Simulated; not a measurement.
# GaIr4: from a guess to a relaxed structure, part 3 of 3

Where does this trial cell of GaIr4 go when cell and atoms are let free?

DFT PBE, scalar-relativistic, plane waves, PAW. Earlier steps stand in the parts before.

### Step 4. Spin check on a coarse mesh

The input, input.yaml:

```yaml
crystal:
  lattice:
    - [5.1709826974, 0.0, 0.0]
    - [-2.5854913487, 4.4782023785, 0.0]
    - [0.0, 0.0, 4.9091313894]
  atoms:
    - { symbol: Ga, position: [0.0, 0.0, 0.5] }
    - { symbol: Ir, position: [0.5, 0.0, 0.0], spin: 1.0 }
    - { symbol: Ir, position: [0.0, 0.5, 0.0], spin: 1.0 }
    - { symbol: Ir, position: [0.5, 0.5, 0.0], spin: 1.0 }
    - { symbol: Ir, position: [0.0, 0.0, 0.0], spin: 1.0 }
basis:
  ecutwfc: 420
kpoints:
  mp_grid: { grid: [6, 6, 4] }
hamiltonian:
  xc: pbe
scf:
  occupations: { method: gaussian, width: 0.1 }
  lower_state_search: "off"
output:
  forces: true
  stress: true
  eigenvalues: true
  populations: true
magnetization:
  spin_polarized: true
```

Command:

```sh
> dft run input.yaml --threads 1 --pin off --max-ram 2560MiB --backend cpu --events-out ev --progress --plain --runs-dir out
```

Log, cut to the lines that bear on the results:

```text
[...]
SCF converged after 18 iterations
Magnetization: 0.9021 μB (40.9510 up, 40.0490 down)
Absolute magnetization: 0.9346 μB (∫|ρ↑−ρ↓|, with the PAW one-centre terms)
Spin contamination: 0.0123 ħ² per cell (⟨S²⟩ above its minimum at these occupations)
[...]
       -0.000000       0.279733       0.000000
        0.000000       0.000000      -0.083614
  P = ⅓ Tr σ = 0.1586 GPa (1.586 kbar)
--- Band table (eV; the first three rows and the last of 42) ---
[...]
--- Löwdin populations: 5 sites ---
  site symbol       q [e]    m [muB]
     0     Ga     13.2489     0.0028
     1     Ir     16.8406     0.2291
     2     Ir     16.8406     0.2291
     3     Ir     16.8406     0.2291
     4     Ir     16.7284     0.2168
  spilling = 0.006185 (of n_electrons = 81.000000)
```

Run time: 48 s. Hardware: 1 thread of Intel Xeon at 2.50GHz (Skylake/Cascade Lake), shared host; peak memory 0.51 GiB.

By site:

```tsv
atom	moment in the atom's sphere (μB)	Löwdin electrons
Ga1	0.01	13.25
Ir2	0.20	16.84
Ir3	0.20	16.84
Ir4	0.20	16.84
Ir5	0.19	16.73
```

The Löwdin counts miss 0.50 of the 81 electrons, which the atomic orbitals do not span, so they are no charges.

The same cell is solved with trial moments on Ir. The largest site moment that stays is 0.20 μB and the cell's total 0.90 μB. The workflow keeps spin only above 0.25 μB on a site, so the next run goes without spin, although a moment survived, so a magnetic state may lie a little lower.

### Step 5. Full relaxation

The end of the coarse run is made exact in the group found at a tolerance of 0.06 Å and reduced to its primitive cell.

The input, input.yaml:

```yaml
crystal:
  lattice:
    - [5.1709826974, 0.0, 0.0]
    - [-2.5854913487, 4.4782023785, 0.0]
    - [0.0, 0.0, 4.9091313894]
  atoms:
    - { symbol: Ga, position: [0.0, 0.0, 0.5] }
    - { symbol: Ir, position: [0.5, 0.0, 0.0] }
    - { symbol: Ir, position: [0.0, 0.5, 0.0] }
    - { symbol: Ir, position: [0.5, 0.5, 0.0] }
    - { symbol: Ir, position: [0.0, 0.0, 0.0] }
basis:
  ecutwfc: 420
kpoints:
  mp_grid: { grid: [12, 12, 8] }
hamiltonian:
  xc: pbe
scf:
  occupations: { method: gaussian, width: 0.1 }
output:
  forces: true
  stress: true
  eigenvalues: true
  write_density: true
  write_potential: true
  elf: true
  volumetric_format: npy
relax:
  adjacent_minimum: "off"
  f_tol: 0.01
  max_steps: 80
  cell: { stress_tol: 0.05 }
```

Command:

```sh
> dft run input.yaml --threads 1 --pin off --max-ram 2560MiB --backend cpu --events-out ev --progress --plain --runs-dir out
```

Log:

```text
Warning: RAYON_NUM_THREADS=1 ignored (pool sized by the plan → 1); use --threads N
[... 9 set-up lines as earlier in the session ...]
Crystal: 5 atoms, lattice volume = 113.679 Å³
Basis set: ecut = 420 eV, 2183 PW (Γ), exchange–correlation on 72×72×72 points (8 copies of the dense FFT grid, shifted against one another)
Bands: 49, of which v1, the nominal top of the filled ones, is band 41 counted from 1 (40 counted from 0)
[... 1 set-up line as earlier in the session ...]
Space group: P6/mmm (ITA 191), of the structure as read, at distance tolerance 4.8e-5 Å
k-points: 95 of 1152
[... 8 set-up lines as earlier in the session ...]
SCF iter   1: F=—  HF=-51520.175928 eV  |F-HF|=—  |Δ(HF+E_count)|=         —  Δρ=1.20e-2  dr2=2.41e-1  ethr=1.77e-3  ⟨swp⟩=5.9  Hψ=16060  notcnv=0  defer=1
preconditioner: auto → LDOS  [metal: Δε(μ)=0.004 eV  Ē_g=8.220 eV  σ=0.100 eV  W_gap=0.02  n_scr=28 (ndim 8)  ℏωp=24.4 eV  f_vac=0.149  D(μ)=9.24/eV (n_scr^D=106)  β→1.0]
SCF iter   2: F=—  HF=-51520.169103 eV  |F-HF|=—  |Δ(HF+E_count)|=   6.83e-3  Δρ=1.29e-2  dr2=9.23e-2  ethr=2.98e-4  ⟨swp⟩=2.0  Hψ=7861  notcnv=0  defer=201
SCF iter   3: F=—  HF=-51520.145694 eV  |F-HF|=—  |Δ(HF+E_count)|=   2.34e-2  Δρ=2.78e-3  dr2=1.96e-2  ethr=1.14e-4  ⟨swp⟩=2.7  Hψ=8069  notcnv=0  defer=201
SCF iter   4: F=—  HF=-51520.144569 eV  |F-HF|=—  |Δ(HF+E_count)|=   1.13e-3  Δρ=1.43e-3  dr2=4.54e-3  ethr=2.42e-5  ⟨swp⟩=1.0  Hψ=4454  notcnv=0  defer=201
SCF iter   5: F=—  HF=-51520.144223 eV  |F-HF|=—  |Δ(HF+E_count)|=   3.46e-4  Δρ=4.92e-4  dr2=4.56e-4  ethr=5.61e-6  ⟨swp⟩=1.1  Hψ=4541  notcnv=0  defer=201
SCF iter   6: F=—  HF=-51520.144174 eV  |F-HF|=—  |Δ(HF+E_count)|=   4.92e-5  Δρ=1.21e-4  dr2=1.82e-5  ethr=5.64e-7  ⟨swp⟩=2.0  Hψ=5563  notcnv=0  defer=201
SCF iter   7: F=—  HF=-51520.144162 eV  |F-HF|=—  |Δ(HF+E_count)|=   1.16e-5  Δρ=4.76e-5  dr2=9.09e-7  ethr=2.24e-8  ⟨swp⟩=2.0  Hψ=6740  notcnv=0  defer=191
SCF iter   8: F=-51520.144164 eV  HF=-51520.144164 eV  |F-HF|=1.31e-8  |Δ(HF+E_count)|=   2.10e-6  Δρ=9.50e-6  dr2=8.86e-8  ethr=1.23e-10  ⟨swp⟩=12.5  Hψ=34382  notcnv=0
SCF 1 converged in 8 iterations: F = -51520.144164 eV  dr2 = 8.86e-8
relax step   1: F+E_penalty+E_count = -51520.14416414 eV  Δ(F+E_penalty+E_count) = +0.000e0 eV  max|allowed force component| = 2.493e-29 eV/Å  Δτ_max = 0.0000 Å  P = -0.069 GPa  Ω = 113.679 Å³  (8 SCF iters, dr2 threshold 1.00e-7 eV, accepted)
Crystal: 5 atoms, lattice volume = 113.119 Å³
[... 2 set-up lines as earlier in the session ...]
iter 1 solved again at ethr=1.44e-5 eV; its pass at ethr=3.10e-3 eV (dr2=1.16e-2 eV) is discarded
SCF iter   1: F=—  HF=-51520.151200 eV  |F-HF|=—  |Δ(HF+E_count)|=         —  Δρ=2.14e-3  dr2=1.16e-2  ethr=1.44e-5  ⟨swp⟩=2.0  Hψ=22349  notcnv=0
preconditioner: auto → LDOS  [metal: Δε(μ)=0.002 eV  Ē_g=8.244 eV  σ=0.100 eV  W_gap=0.01  n_scr=26 (ndim 8)  ℏωp=24.4 eV  f_vac=0.146  D(μ)=10.01/eV (n_scr^D=132)  β→1.0]
SCF iter   2: F=—  HF=-51520.150291 eV  |F-HF|=—  |Δ(HF+E_count)|=   9.09e-4  Δρ=1.74e-3  dr2=2.28e-3  ethr=1.43e-5  ⟨swp⟩=1.1  Hψ=4666  notcnv=0
SCF iter   3: F=—  HF=-51520.150066 eV  |F-HF|=—  |Δ(HF+E_count)|=   2.25e-4  Δρ=8.87e-4  dr2=1.70e-3  ethr=2.81e-6  ⟨swp⟩=2.5  Hψ=8064  notcnv=0
SCF iter   4: F=—  HF=-51520.149891 eV  |F-HF|=—  |Δ(HF+E_count)|=   1.75e-4  Δρ=2.45e-4  dr2=7.31e-5  ethr=2.10e-6  ⟨swp⟩=1.0  Hψ=4655  notcnv=0
SCF iter   5: F=—  HF=-51520.149885 eV  |F-HF|=—  |Δ(HF+E_count)|=   5.60e-6  Δρ=6.55e-5  dr2=4.21e-6  ethr=9.02e-8  ⟨swp⟩=2.0  Hψ=5549  notcnv=0
SCF iter   6: F=-51520.149884 eV  HF=-51520.149884 eV  |F-HF|=4.50e-7  |Δ(HF+E_count)|=   1.18e-6  Δρ=2.46e-5  dr2=3.73e-7  ethr=6.17e-10  ⟨swp⟩=8.8  Hψ=35981  notcnv=0
SCF 2 converged in 6 iterations: F = -51520.149884 eV  dr2 = 3.73e-7
relax step   2: F+E_penalty+E_count = -51520.14988382 eV  Δ(F+E_penalty+E_count) = -5.720e-3 eV  max|allowed force component| = 1.304e-29 eV/Å  Δτ_max = 0.0000 Å  P = -0.517 GPa  Ω = 113.119 Å³  energy of the carried Pulay correction = +3.651e-5 eV  (6 SCF iters, dr2 threshold 5.00e-7 eV, accepted)
Crystal: 5 atoms, lattice volume = 112.806 Å³
iter 1 solved again at ethr=1.26e-7 eV; its pass at ethr=3.10e-3 eV (dr2=1.02e-4 eV) is discarded
SCF iter   1: F=—  HF=-51520.150846 eV  |F-HF|=—  |Δ(HF+E_count)|=         —  Δρ=2.18e-4  dr2=8.56e-5  ethr=1.26e-7  ⟨swp⟩=3.0  Hψ=20005  notcnv=0
preconditioner: auto → LDOS  [metal: Δε(μ)=0.002 eV  Ē_g=8.264 eV  σ=0.100 eV  W_gap=0.01  n_scr=26 (ndim 8)  ℏωp=24.5 eV  f_vac=0.146  D(μ)=9.93/eV (n_scr^D=132)  β→1.0]
SCF iter   2: F=—  HF=-51520.150833 eV  |F-HF|=—  |Δ(HF+E_count)|=   1.29e-5  Δρ=1.72e-4  dr2=2.46e-5  ethr=1.06e-7  ⟨swp⟩=2.0  Hψ=6849  notcnv=0
SCF iter   3: F=—  HF=-51520.150830 eV  |F-HF|=—  |Δ(HF+E_count)|=   3.14e-6  Δρ=8.91e-5  dr2=1.38e-5  ethr=3.04e-8  ⟨swp⟩=2.3  Hψ=6849  notcnv=0
SCF iter   4: F=—  HF=-51520.150828 eV  |F-HF|=—  |Δ(HF+E_count)|=   2.26e-6  Δρ=4.55e-5  dr2=4.04e-6  ethr=1.70e-8  ⟨swp⟩=2.0  Hψ=5130  notcnv=0
SCF iter   5: F=-51520.150827 eV  HF=-51520.150828 eV  |F-HF|=4.79e-7  |Δ(HF+E_count)|=   3.98e-7  Δρ=1.78e-5  dr2=4.58e-7  ethr=6.17e-10  ⟨swp⟩=8.2  Hψ=32834  notcnv=0
SCF 3 converged in 5 iterations: F = -51520.150827 eV  dr2 = 4.58e-7
relax step   3: F+E_penalty+E_count = -51520.15082702 eV  Δ(F+E_penalty+E_count) = -9.432e-4 eV  max|allowed force component| = 9.004e-29 eV/Å  Δτ_max = 0.0000 Å  P = +0.061 GPa  Ω = 112.806 Å³  energy of the carried Pulay correction = +1.720e-4 eV  (5 SCF iters, dr2 threshold 5.00e-7 eV, accepted)
Crystal: 5 atoms, lattice volume = 112.862 Å³
iter 1 solved again at ethr=8.15e-9 eV; its pass at ethr=3.10e-3 eV (dr2=6.60e-6 eV) is discarded
SCF iter   1: F=—  HF=-51520.150826 eV  |F-HF|=—  |Δ(HF+E_count)|=         —  Δρ=5.13e-5  dr2=6.51e-6  ethr=8.15e-9  ⟨swp⟩=2.4  Hψ=18213  notcnv=0
preconditioner: auto → LDOS  [metal: Δε(μ)=0.003 eV  Ē_g=8.260 eV  σ=0.100 eV  W_gap=0.01  n_scr=26 (ndim 8)  ℏωp=24.5 eV  f_vac=0.146  D(μ)=9.93/eV (n_scr^D=132)  β→1.0]
SCF iter   2: F=—  HF=-51520.150818 eV  |F-HF|=—  |Δ(HF+E_count)|=   7.28e-6  Δρ=3.27e-5  dr2=1.10e-6  ethr=8.03e-9  ⟨swp⟩=2.0  Hψ=5130  notcnv=0
SCF iter   3: F=—  HF=-51520.150818 eV  |F-HF|=—  |Δ(HF+E_count)|=   4.64e-9  Δρ=2.45e-5  dr2=9.48e-7  ethr=1.36e-9  ⟨swp⟩=2.1  Hψ=7059  notcnv=0
SCF iter   4: F=—  HF=-51520.150818 eV  |F-HF|=—  |Δ(HF+E_count)|=   2.18e-7  Δρ=6.52e-6  dr2=6.93e-8  ethr=1.17e-9  ⟨swp⟩=2.0  Hψ=5331  notcnv=0
SCF iter   5: F=-51520.150818 eV  HF=-51520.150818 eV  |F-HF|=2.07e-9  |Δ(HF+E_count)|=   7.00e-9  Δρ=2.30e-6  dr2=3.48e-9  ethr=1.53e-11  ⟨swp⟩=6.8  Hψ=28921  notcnv=0
SCF 4 converged in 5 iterations: F = -51520.150818 eV  dr2 = 3.48e-9
relax step   4: F+E_penalty+E_count = -51520.15081824 eV  Δ(F+E_penalty+E_count) = +8.786e-6 eV  max|allowed force component| = 6.311e-30 eV/Å  Δτ_max = 0.0000 Å  P = -0.002 GPa  Ω = 112.862 Å³  energy of the carried Pulay correction = +1.537e-4 eV  (5 SCF iters, dr2 threshold 1.24e-8 eV, accepted)
Initial wavefunctions: pseudopotential atomic-orbital guess (no wavefunctions were taken with the density)
iter 1 solved again at ethr=5.47e-8 eV; its pass at ethr=3.10e-3 eV (dr2=4.43e-5 eV) is discarded
SCF iter   1: F=—  HF=-51520.150663 eV  |F-HF|=—  |Δ(HF+E_count)|=         —  Δρ=1.96e-5  dr2=6.95e-8  ethr=5.47e-8  ⟨swp⟩=4.0  Hψ=29973  notcnv=0
preconditioner: auto → LDOS  [metal: Δε(μ)=0.002 eV  Ē_g=8.260 eV  σ=0.100 eV  W_gap=0.01  n_scr=26 (ndim 8)  ℏωp=24.5 eV  f_vac=0.146  D(μ)=9.93/eV (n_scr^D=132)  β→1.0]
SCF iter   2: F=—  HF=-51520.150653 eV  |F-HF|=—  |Δ(HF+E_count)|=   9.81e-6  Δρ=6.54e-6  dr2=2.57e-8  ethr=8.58e-11  ⟨swp⟩=2.9  Hψ=9742  notcnv=0
SCF iter   3: F=—  HF=-51520.150653 eV  |F-HF|=—  |Δ(HF+E_count)|=   1.56e-8  Δρ=2.75e-6  dr2=6.06e-9  ethr=3.18e-11  ⟨swp⟩=2.1  Hψ=6912  notcnv=0
SCF iter   4: F=—  HF=-51520.150653 eV  |F-HF|=—  |Δ(HF+E_count)|=   5.18e-9  Δρ=8.29e-7  dr2=8.41e-10  ethr=7.48e-12  ⟨swp⟩=2.0  Hψ=6222  notcnv=0
SCF iter   5: F=—  HF=-51520.150653 eV  |F-HF|=—  |Δ(HF+E_count)|=  1.96e-10  Δρ=3.87e-7  dr2=2.72e-10  ethr=1.04e-12  ⟨swp⟩=2.0  Hψ=5406  notcnv=0
SCF iter   6: F=—  HF=-51520.150653 eV  |F-HF|=—  |Δ(HF+E_count)|=  3.64e-11  Δρ=1.64e-7  dr2=6.30e-11  ethr=1.00e-12  ⟨swp⟩=1.0  Hψ=4655  notcnv=0
SCF iter   7: F=-51520.150653 eV  HF=-51520.150653 eV  |F-HF|=1.46e-11  |Δ(HF+E_count)|=  2.91e-11  Δρ=6.49e-8  dr2=2.45e-12  ethr=1.00e-12  ⟨swp⟩=6.3  Hψ=20127  notcnv=0
SCF 5 converged in 7 iterations: F = -51520.150653 eV  dr2 = 2.45e-12
relax step   5: F+E_penalty+E_count = -51520.15065345 eV  Δ(F+E_penalty+E_count) = +1.648e-4 eV  max|allowed force component| = 8.888e-30 eV/Å  Δτ_max = 0.0000 Å  P = -0.000 GPa  Ω = 112.862 Å³  stress off target by 9.01e-4 GPa  SCF on the basis re-selected at this cell (its energy is not comparable with the rows above)  (7 SCF iters)
basis re-selected at this cell: Δ(F+E_penalty+E_count) = +1.648e-4 eV, ΔP = +0.002 GPa vs the last step (what re-selecting the basis moved, of the pressure what is left beyond the Pulay correction that the steps carried, after the strain that the cell walked since its last selection, with what the two solves' SCF thresholds leave and, on support functions, any second-order correction that the steps lacked; it is no measure of the basis error at this ecutwfc). This SCF's stress stands 9.01e-4 GPa from its target on what of the cell is left free (relax.cell.stress_tol is 5.00e-2 GPa) and its largest allowed force component is 8.89e-30 eV/Å (relax.f_tol is 1.00e-2 eV/Å): within both
SCF converged after 7 iterations
Free energy (F): -51520.150653 eV
Harris-Foulkes:  -51520.150653 eV  (|F-HF|=1.46e-11)
Internal energy: -51520.101004 eV  (E = F + TS)
E sigma→0 (E₀):  -51520.125829 eV
Entropy (-TS):   -0.049649 eV (-9.930 meV/atom)
Fermi energy:    12.271181 eV
--- Per-component energies (eV) ---
  E_band       = -1173.982590
  E_kinetic    = 2594.506398
  E_local      = -11041.768398  (includes V_loc(G=0)·N_el)
  E_nonlocal   = 718.811273
  E_hartree    = 4569.327853
  E_xc         = -1133.957302
  E_vxc        = -1248.363088  (∫ρ·V_xc dr)
  E_paw        = -38880.757029  (= ΣΔE_a)
  E_vpaw       = -1335.824692  (= ΣTr[D̂ρ^β])
  E_aug_tail   = 0.000152  (compensation charges beyond the density's cutoff)
  E_ewald      = -8346.263952
  E_smearing   = -0.049649  (= −TS)
  E_closure    = 0.000000  (closes the sum)
  Σ components = -51520.150653   (vs F -51520.150653, Δ=0.00e0)
--- Forces (eV/Å), atoms counted from 1 ---
  atom   1  Ga     0.00000000    -0.00000000     0.00000000
  atom   2  Ir    -0.00000000     0.00000000     0.00000000
  atom   3  Ir     0.00000000     0.00000000     0.00000000
  atom   4  Ir     0.00000000     0.00000000     0.00000000
  atom   5  Ir     0.00000000     0.00000000     0.00000000
  max |Σ_I F_I| component: 9.33e-30 eV/Å
--- Stress (GPa, compression-positive) ---
        0.000161       0.000000       0.000000
        0.000000       0.000161       0.000000
        0.000000       0.000000      -0.000901
  P = ⅓ Tr σ = -0.0002 GPa (-0.002 kbar)
--- Band table (eV; the first three rows and the last of 95) ---
  k-point 0: bands = ["-79.9347", "-79.5489", "-79.4887", "-79.4887", "-37.2166", "-37.2166", "-37.1387", "-36.7837", "-36.4863", "-36.4863", "-36.3398", "-36.1892", "-36.1892", "-36.0277", "-35.9307", "-35.9307", "-2.3593", "-2.2785", "-2.2785", "-2.2322", "-2.2322", "3.6524", "5.6004", "5.6866", "5.6866", "6.1876", "7.9391", "7.9391", "8.3323", "9.5610", "9.5610", "10.5000", "11.7674", "11.7674", "12.0451", "12.0451", "12.1451", "12.3403", "13.0384", "13.0384", "13.2409", "13.2409", "14.8142", "14.8536", "15.0286", "15.0286", "15.1116", "18.3271", "18.6229"]
  k-point 1: bands = ["-79.9347", "-79.5489", "-79.4887", "-79.4887", "-37.2166", "-37.2166", "-37.1387", "-36.7840", "-36.4863", "-36.4863", "-36.3398", "-36.1892", "-36.1892", "-36.0277", "-35.9307", "-35.9307", "-2.3428", "-2.2783", "-2.2783", "-2.2297", "-2.2297", "3.7087", "5.6163", "5.6875", "5.6875", "6.2246", "7.8829", "7.8829", "8.3198", "9.5610", "9.5610", "10.5549", "11.3047", "11.8088", "11.8088", "12.0338", "12.0338", "12.3383", "13.2127", "13.2127", "13.2587", "13.2587", "14.9065", "15.0285", "15.0285", "15.1116", "15.5338", "17.9685", "18.4235"]
  k-point 2: bands = ["-79.9347", "-79.5489", "-79.4887", "-79.4887", "-37.2166", "-37.2166", "-37.1387", "-36.7848", "-36.4863", "-36.4863", "-36.3398", "-36.1892", "-36.1892", "-36.0278", "-35.9308", "-35.9308", "-2.3028", "-2.2780", "-2.2780", "-2.2235", "-2.2235", "3.8507", "5.6558", "5.6897", "5.6897", "6.3663", "7.7555", "7.7555", "8.2901", "9.5612", "9.5612", "9.9130", "10.7263", "11.9137", "11.9137", "12.0124", "12.0124", "12.3334", "13.2322", "13.2322", "13.7437", "13.7437", "15.0285", "15.0285", "15.0367", "15.1116", "15.8297", "17.8912", "17.8912"]
  k-point 94: bands = ["-79.9321", "-79.5206", "-79.5206", "-79.4879", "-36.9644", "-36.9644", "-36.7898", "-36.7898", "-36.7825", "-36.6751", "-36.3818", "-36.3818", "-36.3696", "-35.9819", "-35.9819", "-35.9298", "-2.2771", "-2.2771", "-2.2456", "-2.2163", "-2.2163", "6.8611", "7.0735", "7.4838", "7.4838", "8.0582", "8.0582", "8.1380", "8.3668", "8.5573", "8.5573", "9.2177", "9.2177", "9.5526", "9.5526", "10.8682", "11.2188", "11.2188", "12.0573", "12.0573", "12.0589", "12.3227", "13.1523", "13.1523", "13.1673", "14.7475", "14.7475", "19.7010", "20.2915"]
--- Relaxed structure (4 steps of the walk, 4 accepted, 1 SCFs on fresh bases) ---
  F+E_penalty+E_count = -51520.15065345 eV   max|allowed force component| = 8.888e-30 eV/Å   (the final SCF, on the basis selected at the relaxed cell)
  cell:  # Å, volume = 112.8615 Å³
    - [5.1780446717209285, 0.0, 0.0]
    - [-2.5890223358604643, 4.484318227640978, -7.071985022448579e-19]
    - [0.0, -7.75250886959297e-19, 4.860529988293929]
  atoms:
    - { symbol: Ga, position: [-1.2037062152420224e-35, -1.2037062152420224e-35, 0.5] }
    - { symbol: Ir, position: [0.5, 1.5365958515379154e-35, 1.5963371895898101e-40] }
    - { symbol: Ir, position: [-6.28844926197378e-39, 0.5, 0.0] }
    - { symbol: Ir, position: [0.5, 0.5, 0.0] }
    - { symbol: Ir, position: [-6.45423105655896e-36, -1.3529211287593307e-35, 1.5963371895898101e-40] }
```

Run time: 4.6 min. Hardware: 1 thread of Intel Xeon at 2.50GHz (Skylake/Cascade Lake), shared host; peak memory 0.67 GiB.

Step by step:

| step | E - E(step 1) (eV/cell) | largest force component (eV/Å) | pressure (GPa) | volume (Å³) |
| --- | --- | --- | --- | --- |
| 1 | 0.0000 | 0.0000 | -0.07 | 113.68 |
| 2 | -0.0057 | 0.0000 | -0.52 | 113.12 |
| 3 | -0.0067 | 0.0000 | 0.06 | 112.81 |
| 4 | -0.0067 | 0.0000 | 0.00 | 112.86 |
| 5 | -0.0065 | 0.0000 | 0.00 | 112.86 |

Step 1 is the start. Step 5 repeats the geometry before it on a plane-wave basis chosen anew for that cell, so its energy need not be comparable with the rows above.

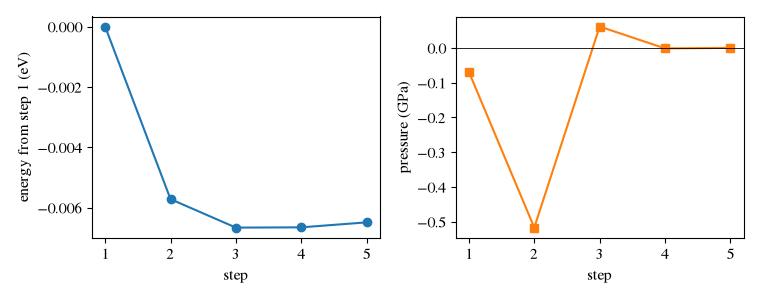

Energy and pressure along the relaxation.

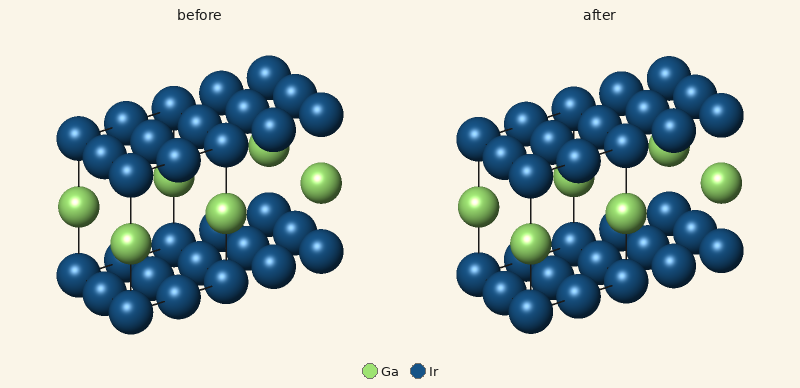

The structure before (left) and after (right) the relaxation, drawn at the same scale. The change is too small to see at this scale.

|  | before | after | change |
| --- | --- | --- | --- |
| a (Å) | 5.171 | 5.178 | +0.1 % |
| b (Å) | 5.171 | 5.178 | +0.1 % |
| c (Å) | 4.909 | 4.861 | -1.0 % |
| volume (Å³/atom) | 22.74 | 22.57 | -0.7 % |
| shortest distance (Å) | 2.455 | 2.430 | -1.0 % |
| space group (0.01 Å) | P6/mmm | P6/mmm | same |

Forces and stress were held to the start's 24 operations: a distortion of lower symmetry was not tested.

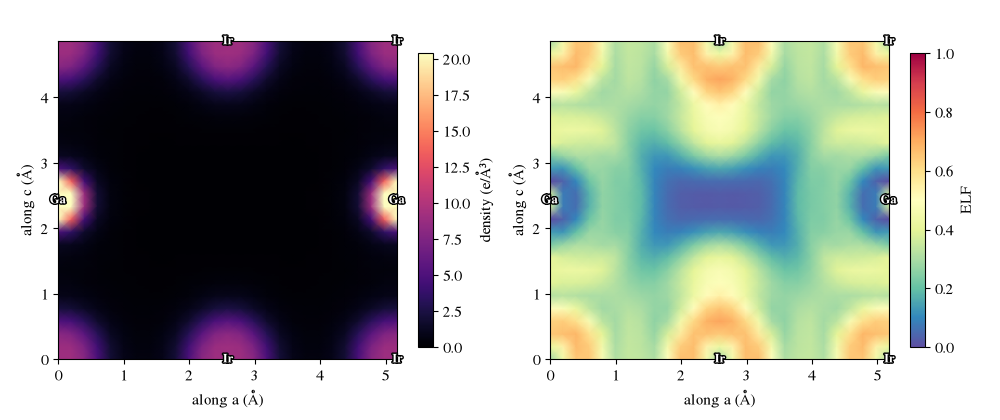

Density (left) and ELF (right) in a lattice plane of the grid's cell (edges 5.18 and 4.86 Å, at 0.000 of the third edge), which holds Ga and Ir. Only atoms in the plane are labelled; the density scale stops at 20.39 e/Å³. Both are smooth fields of the valence electrons: close to the nuclei they are not physical.

### Step 6. What came out

The summary covers parts 1 to 3. Changes of volume or cell count from the first structure of part 1.

```
                              quantity                                                                       value
symmetry at the end (tolerance 0.05 Å)                                                space group P6/mmm (No. 191)
                     conventional cell  a = 5.178 Å, b = 5.178 Å, c = 4.861 Å, α = 90.00°, β = 90.00°, γ = 120.00°
                                volume                                                               22.57 Å³/atom
              energy over the elements                                                               +0.83 eV/atom
                       gap on the mesh                                                                none (metal)
```

The space group P6/mmm (No. 191) is kept, and the volume per atom grows by 54.4 % from the first guess. The formation energy is positive, so the separate elements lie lower. No finished test with a distortion of lower symmetry is shown, so the end may be a saddle point. The runs treat Ir without spin-orbit coupling. Other magnetic orders were not searched.
